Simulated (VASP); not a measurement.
# WSSe monolayer: G0W0 gap of a sheet against vacuum

How does the G0W0 gap of a single sheet of WSSe monolayer depend on the vacuum between its repeats?

Program: VASP 6.6.1. Level of theory: PBE, no spin polarisation; plane waves and PAW (W, S, Se), in the first sound run; inputs show where later runs differ. Results are calculated unless marked as measured.

## Step 1: Set-up

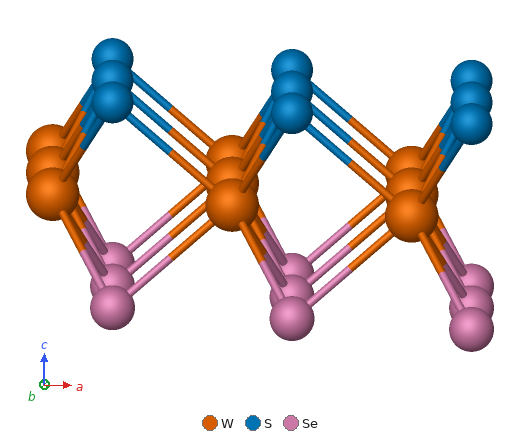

Start, viewed nearly edge on; tungsten orange, sulfur blue, selenium pink. 3×3×1 cells are drawn.

The cell holds 3 atoms: 1 W, 1 S and 1 Se. Its edges and angles: a = 3.252 Å, b = 3.252 Å, c = 11.000 Å, α = 90.0°, β = 90.0°, γ = 120.0°. Vacuum lies along c.

As a file:

```cif
data_structure
_symmetry_space_group_name_H-M 'P 1'
_symmetry_Int_Tables_number 1
_cell_length_a 3.2525
_cell_length_b 3.2525
_cell_length_c 11.0000
_cell_angle_alpha 90.000
_cell_angle_beta 90.000
_cell_angle_gamma 120.000
_cell_volume 100.78
loop_
_atom_site_label
_atom_site_type_symbol
_atom_site_fract_x
_atom_site_fract_y
_atom_site_fract_z
_atom_site_occupancy
W1 W 0.33333 0.66667 0.50000 1
S2 S 0.66667 0.33333 0.64727 1
Se3 Se 0.66667 0.33333 0.35273 1
```

## Step 2: Relaxation

The atoms are relaxed first inside the given cell, which is kept (ISIF = 2), since band edges depend on the positions.

File INCAR:

```
SYSTEM = WSeS
PREC = Accurate
ENCUT = 400
EDIFF = 1E-06
NELM = 100
ISMEAR = 0
SIGMA = 0.05
LREAL = .FALSE.
ALGO = Normal
GGA = PE
NBANDS = 15
LASPH = .TRUE.
LWAVE = .FALSE.
LCHARG = .FALSE.
KPAR = 4
IBRION = 2
NSW = 60
ISIF = 2
EDIFFG = -0.01
```

File POSCAR:

```
WSeS
1.0
    3.2525000000      0.0000000000      0.0000000000
   -1.6262500000      2.8167476258      0.0000000000
    0.0000000000      0.0000000000     11.0000000000
W S Se
1 1 1
Direct
    0.3333333333      0.6666666667      0.5000000000
    0.6666666667      0.3333333333      0.6472727273
    0.6666666667      0.3333333333      0.3527272727
```

File KPOINTS:

```
Automatic mesh
0
Gamma
7 7 1
0 0 0
```

PAW data sets: W, S and Se (PBE family, release 64).

Command:

```console
mpirun -np 8 vasp_std
```

What it wrote:

```text
[banner, memory and clock lines left out]
running    8 mpi-ranks, on    1 nodes
 distrk:  each k-point on    2 cores,    4 groups
 distr:  one band on    1 cores,    2 groups

 POSCAR found type information on POSCAR W S Se
 POSCAR found :  3 types and       3 ions
|                                                                             |
|           W    W    AA    RRRRR   N    N  II  N    N   GGGG   !!!           |
|           W    W   A  A   R    R  NN   N  II  NN   N  G    G  !!!           |
|           W    W  A    A  R    R  N N  N  II  N N  N  G       !!!           |
|           W WW W  AAAAAA  RRRRR   N  N N  II  N  N N  G  GGG   !            |
|           WW  WW  A    A  R   R   N   NN  II  N   NN  G    G                |
|           W    W  A    A  R    R  N    N  II  N    N   GGGG   !!!           |
|                                                                             |
|     For optimal performance we recommend to set                             |
|       NCORE = 2 up to number-of-cores-per-socket                            |
|     NCORE specifies how many cores store one orbital (NPAR=cpu/NCORE).      |
|     This setting can greatly improve the performance of VASP for DFT.       |
|     The default, NCORE=1 might be grossly inefficient on modern             |
|     multi-core architectures or massively parallel machines. Do your        |
|     Unfortunately you need to use the default for GW and RPA                |
|     calculations (for HF NCORE is supported but not extensively tested      |
|     yet).                                                                   |
|                                                                             |

 LDA part: xc-table for (Slater+PW92), standard interpolation
|                                                                             |
|           W    W    AA    RRRRR   N    N  II  N    N   GGGG   !!!           |
|           W    W   A  A   R    R  NN   N  II  NN   N  G    G  !!!           |
|           W    W  A    A  R    R  N N  N  II  N N  N  G       !!!           |
|           W WW W  AAAAAA  RRRRR   N  N N  II  N  N N  G  GGG   !            |
|           WW  WW  A    A  R   R   N   NN  II  N   NN  G    G                |
|           W    W  A    A  R    R  N    N  II  N    N   GGGG   !!!           |
|                                                                             |
|     The number of bands has been changed from the values supplied in        |
|     The orbitals not found in the WAVECAR file will be initialized with     |
|     random numbers, which is usually adequate. For correlated               |
|     calculations, however, you should redo the groundstate calculation.     |
|     I found NBANDS = 15. Now, NBANDS = 16.                                  |
|                                                                             |

 POSCAR, INCAR and KPOINTS ok, starting setup
 FFT: planning ... GRIDC
 FFT: planning ... GRID_SOFT
 FFT: planning ... GRID
 WAVECAR not read
 entering main loop
       N       E                     dE             d eps       ncg     rms          rms(c)
DAV:   1     0.846517942217E+02    0.84652E+02   -0.63512E+03   256   0.752E+02
DAV:   2    -0.168467727209E+02   -0.10150E+03   -0.94993E+02   368   0.176E+02
DAV:   3    -0.237179611420E+02   -0.68712E+01   -0.68283E+01   328   0.506E+01
DAV:   4    -0.238270639449E+02   -0.10910E+00   -0.10906E+00   328   0.692E+00
DAV:   5    -0.238299901916E+02   -0.29262E-02   -0.29261E-02   336   0.110E+00    0.242E+01
DAV:   6    -0.227779880192E+02    0.10520E+01   -0.28149E+00   384   0.120E+01    0.991E+00
DAV:   7    -0.226318966312E+02    0.14609E+00   -0.98205E-01   312   0.757E+00    0.595E+00
DAV:   8    -0.225548041196E+02    0.77093E-01   -0.15700E-01   352   0.315E+00    0.452E-01
DAV:   9    -0.225534107665E+02    0.13934E-02   -0.19834E-02   304   0.930E-01    0.339E-01
DAV:  10    -0.225517931884E+02    0.16176E-02   -0.38158E-03   352   0.371E-01    0.149E-01
DAV:  11    -0.225518082311E+02   -0.15043E-04   -0.30124E-04   272   0.128E-01    0.962E-02
DAV:  12    -0.225517423654E+02    0.65866E-04   -0.35954E-04   304   0.950E-02    0.334E-02
DAV:  13    -0.225518823716E+02   -0.14001E-03   -0.14027E-04   288   0.646E-02    0.445E-02
DAV:  14    -0.225520379447E+02   -0.15557E-03   -0.55956E-05   288   0.474E-02    0.134E-02
DAV:  15    -0.225520550349E+02   -0.17090E-04   -0.16269E-05   272   0.272E-02    0.969E-03
DAV:  16    -0.225520560633E+02   -0.10283E-05   -0.11883E-06   296   0.724E-03    0.331E-03
DAV:  17    -0.225520573901E+02   -0.13269E-05   -0.91861E-07   216   0.602E-03    0.265E-03
DAV:  18    -0.225520573959E+02   -0.58067E-08   -0.13907E-07   248   0.330E-03
   1 F= -.22552057E+02 E0= -.22552057E+02  d E =-.225521E+02
 curvature:   0.00 expect dE= 0.000E+00 dE for cont linesearch  0.000E+00
 trial: gam= 0.00000 g(F)=  0.519E+00 g(S)=  0.000E+00 ort = 0.000E+00 (trialstep = 0.100E+01)
 search vector abs. value=  0.519E+00
 bond charge predicted
       N       E                     dE             d eps       ncg     rms          rms(c)
DAV:   1    -0.224374501147E+02    0.11461E+00   -0.52055E+01   256   0.375E+01    0.333E+00
DAV:   2    -0.225263422522E+02   -0.88892E-01   -0.11063E+00   352   0.674E+00    0.925E-01
DAV:   3    -0.225173078695E+02    0.90344E-02   -0.22131E-02   296   0.947E-01    0.607E-01
DAV:   4    -0.225127576285E+02    0.45502E-02   -0.86986E-03   320   0.528E-01    0.219E-01
DAV:   5    -0.225125016175E+02    0.25601E-03   -0.96773E-04   304   0.193E-01    0.148E-01
DAV:   6    -0.225124677843E+02    0.33833E-04   -0.92673E-05   336   0.755E-02    0.109E-01
DAV:   7    -0.225124545842E+02    0.13200E-04   -0.65339E-05   272   0.474E-02    0.283E-02
DAV:   8    -0.225124545494E+02    0.34785E-07   -0.69751E-06   296   0.179E-02
   2 F= -.22512455E+02 E0= -.22512455E+02  d E =0.396028E-01
[...]
3 F= -.22670016E+02 E0= -.22670016E+02  d E =-.117959E+00
[...]
4 F= -.22669974E+02 E0= -.22669974E+02  d E =-.117917E+00
[...]
5 F= -.22670008E+02 E0= -.22670008E+02  d E =-.335538E-04
[...]
6 F= -.22670032E+02 E0= -.22670032E+02  d E =-.577220E-04
 curvature:  -0.27 expect dE=-0.423E-05 dE for cont linesearch -0.851E-08
 trial: gam= 0.08880 g(F)=  0.157E-04 g(S)=  0.000E+00 ort =-0.254E-05 (trialstep = 0.823E+00)
 search vector abs. value=  0.168E-04
 bond charge predicted
       N       E                     dE             d eps       ncg     rms          rms(c)
DAV:   1    -0.226700367849E+02   -0.42729E-05   -0.52597E-04   256   0.122E-01    0.154E-02
DAV:   2    -0.226700390052E+02   -0.22202E-05   -0.25322E-05   344   0.363E-02    0.152E-02
DAV:   3    -0.226700391134E+02   -0.10818E-06   -0.34689E-07   184   0.444E-03
   7 F= -.22670039E+02 E0= -.22670039E+02  d E =-.714339E-05
 trial-energy change:   -0.000007  1 .order   -0.000007   -0.000013   -0.000002
 step:   0.9348(harm=  0.9348)  dis= 0.00053  next Energy=   -22.670039 (dE=-0.722E-05)
 reached required accuracy - stopping structural energy minimisation
```

The job ended after 21 s (8 MPI ranks of AMD EPYC 7R43, shared host; peak memory 1.3 GiB; 2.7 min of CPU time).

The logs omit lines about the potential files and the build; timing stands in the text.

From OUTCAR (step 2):

```text
ion  position               nearest neighbor table
   1  0.333  0.667  0.500-   2 2.48   3 2.48   2 2.48   3 2.48   2 2.48   3 2.48
   2  0.667  0.333  0.647-   1 2.48   1 2.48   1 2.48
   3  0.667  0.333  0.353-   1 2.48   1 2.48   1 2.48

  LATTYP: Found a hexagonal cell.
 ALAT       =     3.2525000000
 C/A-ratio  =     3.3820138355

 Subroutine GETGRP returns: Found  6 space group operations
 (whereof  6 operations were pure point group operations)

The static configuration has the point symmetry C_3v.

 Found      8 irreducible k-points:

   k-points           NKPTS =      8   k-points in BZ     NKDIM =      8   number of bands    NBANDS=     16

   dimension x,y,z NGX =    24 NGY =   24 NGZ =   72
   dimension x,y,z NGXF=    48 NGYF=   48 NGZF=  144

   ENCUT  =  400.0 eV  29.40 Ry    5.42 a.u.   5.30  5.30 17.94*2*pi/ulx,y,z

   NELECT =      18.0000    total number of electrons

 k-points in reciprocal lattice and weights: Automatic mesh
   0.00000000  0.00000000  0.00000000       0.020
   0.14285714  0.00000000  0.00000000       0.122
   0.28571429  0.00000000  0.00000000       0.122
   0.42857143  0.00000000  0.00000000       0.122
   0.14285714  0.14285714  0.00000000       0.122
   0.28571429  0.14285714  0.00000000       0.245
   0.42857143  0.14285714  0.00000000       0.122
   0.28571429  0.28571429  0.00000000       0.122

 average (electrostatic) potential at core
       1 -45.0820       2 -90.7687       3 -57.5563

 E-fermi :   0.8786

 k-point     1 :       0.0000    0.0000    0.0000
  band No.  band energies     occupation
    ...
      5      -2.0326      2.00000
      6      -1.5077      2.00000
      7      -0.6134      2.00000
      8      -0.6134      2.00000
      9       0.5906      2.00000
     10       3.5677      0.00000
     11       3.5677      0.00000
     12       3.8206      0.00000
     13       3.8206      0.00000
     14       4.9962      0.00000
    ...

 k-point     2 :       0.1429    0.0000    0.0000
  band No.  band energies     occupation
    ...
      5      -2.0453      2.00000
      6      -1.8401      2.00000
      7      -0.9608      2.00000
      8      -0.6722      2.00000
      9       0.4064      2.00000
     10       2.9787      0.00000
     11       3.3883      0.00000
     12       3.4686      0.00000
     13       4.0997      0.00000
     14       5.6164      0.00000
    ...

 k-point     3 :       0.2857    0.0000    0.0000
  band No.  band energies     occupation
    ...
      5      -3.2722      2.00000
      6      -2.0611      2.00000
      7      -1.1382      2.00000
      8      -0.8263      2.00000
      9      -0.3127      2.00000
     10       2.7919      0.00000
     11       3.0927      0.00000
     12       3.9182      0.00000
     13       4.8260      0.00000
     14       6.5443      0.00000
    ...

  Total       -0.1519180     -0.1519180     -0.0190265      0.0000000      0.0000000      0.0000000
  in kB       -2.4152488     -2.4152488     -0.3024906      0.0000000      0.0000000      0.0000000
  external PRESSURE =      -1.7109961 kB  Pullay stress =       0.0000000 kB

  energy-cutoff  :      400.00
  volume of cell :      100.78
      direct lattice vectors                 reciprocal lattice vectors
     3.252500000  0.000000000  0.000000000     0.307455803  0.177509691  0.000000000
    -1.626250000  2.816747626  0.000000000     0.000000000  0.355019382  0.000000000
     0.000000000  0.000000000 11.000000000     0.000000000  0.000000000  0.090909091

 POSITION                                       TOTAL-FORCE (eV/Angst)
 -----------------------------------------------------------------------------------
     -0.00000      1.87783      5.55911         0.000000      0.000000      0.000988
      1.62625      0.93892      7.09235        -0.000000      0.000000     -0.001818
      1.62625      0.93892      3.84854         0.000000      0.000000      0.000830
 -----------------------------------------------------------------------------------
    total drift:                               -0.000000     -0.000000      0.001251

  FREE ENERGIE OF THE ION-ELECTRON SYSTEM (eV)
  ---------------------------------------------------
  free  energy   TOTEN  =       -22.6700391134 eV

  energy  without entropy=      -22.6700391134  energy(sigma->0) =      -22.67003911

 reached required accuracy - stopping structural energy minimisation

[... 3 further parts left out ...]
```

CONTCAR:

```
WSeS
   1.00000000000000
     3.2524999999999999    0.0000000000000000    0.0000000000000000
    -1.6262500000000000    2.8167476258000002    0.0000000000000000
     0.0000000000000000    0.0000000000000000   11.0000000000000000
  W               S               Se
     1     1     1
Direct
     0.3333333332999970    0.6666666667000030    0.5053739764615037
     0.6666666667000030    0.3333333332999970    0.6447587873315178
     0.6666666667000030    0.3333333332999970    0.3498672362069785
```

The data set W keeps the semicore shell frozen, which is cheaper and a little less accurate. The run keeps the 6 symmetry operations of its start, so it cannot find a distortion of lower symmetry.

Relaxation path:

```csv
step,energy less that of the first step (eV),largest force (eV/Å)
1,0.0000,2.6727
2,0.0396,2.9727
3,-0.1180,0.0212
4,-0.1179,0.0481
5,-0.1180,0.0415
6,-0.1180,0.0147
7,-0.1180,0.0018
```

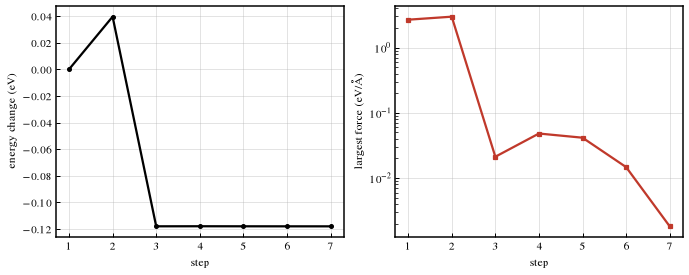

Energy and largest force along the relaxation.

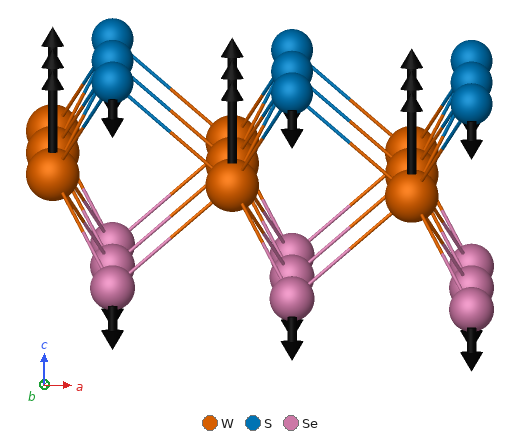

Displacements in the relaxation, exaggerated; the longest in the cell stands for 0.06 Å. 3×3×1 cells are drawn.

The atoms that moved most (Å):

```csv
atom,dx,dy,dz,length
W1,0.000,0.000,0.059,0.059
Se3,0.000,0.000,-0.031,0.031
S2,0.000,0.000,-0.028,0.028
```

Final coordinates:

```cif
data_structure
_symmetry_space_group_name_H-M 'P 1'
_symmetry_Int_Tables_number 1
_cell_length_a 3.2525
_cell_length_b 3.2525
_cell_length_c 11.0000
_cell_angle_alpha 90.000
_cell_angle_beta 90.000
_cell_angle_gamma 120.000
_cell_volume 100.78
loop_
_atom_site_label
_atom_site_type_symbol
_atom_site_fract_x
_atom_site_fract_y
_atom_site_fract_z
_atom_site_occupancy
W1 W 0.33333 0.66667 0.50537 1
S2 S 0.66667 0.33333 0.64476 1
Se3 Se 0.66667 0.33333 0.34987 1
```

Numbers from this step:

```
free energy (TOTEN) : -22.67 eV
Fermi energy        : 0.8786 eV
```

At PBE, with these data sets, the largest force is down to 0.0018 eV/Å.

[end of part 1 of 5]

[Lines on the potential files, build, host, timing and source positions are cut from VASP's logs without a mark.]

[Logs are printed without paths, hosts, clocks, repeated set-up lines and the standing remarks that a program may print on its own settings, such as how far it seeks lower states.]

[Hosts, paths, dates, database ids (printed as entryN), source tags and the programs' standing remarks are cut or masked in the printed files.]

[Pressures printed for these runs are not shown converged in the cutoff: they can be off by several GPa and have the wrong sign.]

[In band tables of VASP the shares of atoms and orbitals are scaled to a sum of 1 inside the atoms' spheres.]
